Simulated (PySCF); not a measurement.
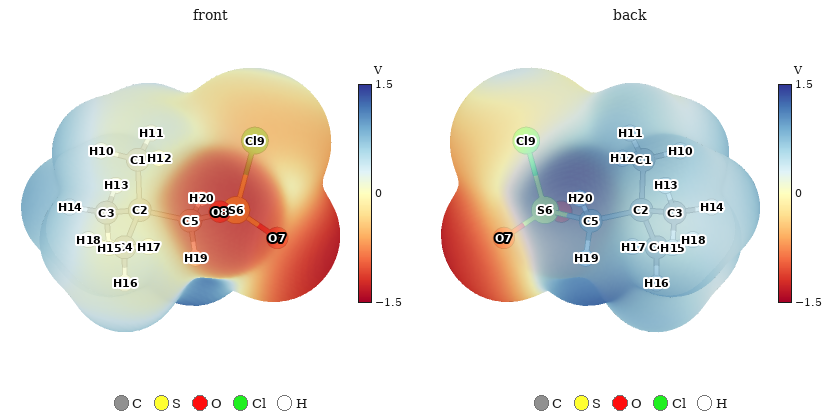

*C₅H₁₁ClO₂S (SMILES CC(C)(C)CS(=O)(=O)Cl). The molecular electrostatic potential painted on the density surface at 0.001 e/bohr³, seen from the front and from behind; red is negative and blue positive.*

Geometry: GFN2-xTB.

All numbers below come from PBE0/pcSseg-1, SCF density, gas phase, non-relativistic (PySCF).

```xyz
20

C    -0.7266    0.8605   -1.0214
C    -0.4838   -0.0239    0.2005
C    -1.7060   -0.9193    0.4440
C    -0.2292    0.8416    1.4348
C     0.7135   -0.9297   -0.0462
S     2.1956   -0.0585   -0.6099
O     3.3305   -0.8693   -0.3047
O     2.2485    1.3249   -0.2624
Cl    1.9965   -0.1351   -2.6416
H    -1.6404    1.4342   -0.8854
H    -0.8316    0.2628   -1.9239
H     0.0947    1.5573   -1.1554
H    -1.9329   -1.5134   -0.4380
H    -2.5734   -0.3075    0.6764
H    -1.5299   -1.5931    1.2792
H    -0.0874    0.2226    2.3183
H     0.6532    1.4574    1.2921
H    -1.0794    1.4954    1.6127
H     1.0502   -1.4344    0.8562
H     0.5328   -1.6619   -0.8283
```

> Describe the electrostatic potential map.

The most negative region (about −1.3 V) lies over O7, the most positive (about +1.2 V) over H19 and H20. Cl9 shows a σ-hole: about +0.3 V at the tip opposite its bond, against about −0.1 V on its flanks. O7 is a likely acceptor of a hydrogen bond.

Cost: the PBE0/pcSseg-1 NMR shielding run behind this (20 atoms in its input) took 58 s of wall time on one thread of AMD EPYC 7R43, with a peak memory of 1.1 GiB. The host was shared, so the time is rough.
